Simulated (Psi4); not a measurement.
## Al2H6O2 (SMILES [OH+]1[AlH2-][OH+][AlH2-]1): methods side by side

Al2H6O2 has 10 atoms, charge 0, and is taken as a singlet. SMILES: `[OH+]1[AlH2-][OH+][AlH2-]1`. The shape was relaxed beforehand at PBE0/def2-TZVP.

Quantity: the HOMO–LUMO gap, in eV. The values are calculated.

| level | kind | program | value (eV) | CPU time |
| --- | --- | --- | --- | --- |
| PBE-D4/def2-TZVPP (density fitting) | GGA | Psi4 | 5.18 | 2 min |
| r2SCAN-D4/def2-TZVPP (density fitting) | meta-GGA | Psi4 | 6.00 | 6.6 min |
| B3LYP-D4/def2-TZVPP (density fitting) | global hybrid | Psi4 | 6.86 | 1.7 min |
| PBE0-D4/def2-TZVPP (density fitting) | global hybrid | Psi4 | 7.28 | 93 s |
| wB97M-V/def2-TZVPP (density fitting) | range-separated hybrid | Psi4 | 11.04 | 6.2 min |

The values span 5.18 to 11.04 eV. Orbital gaps aren't excitation energies; they tend to grow with the share of exact exchange. CPU times are rough (shared hosts).

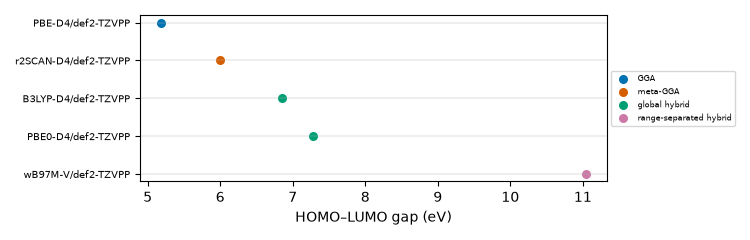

The values of the table, level by level.

Hardware for the timed runs behind this: 2 threads of AMD EPYC 7R43 (Zen 3). The machines were shared with other jobs.
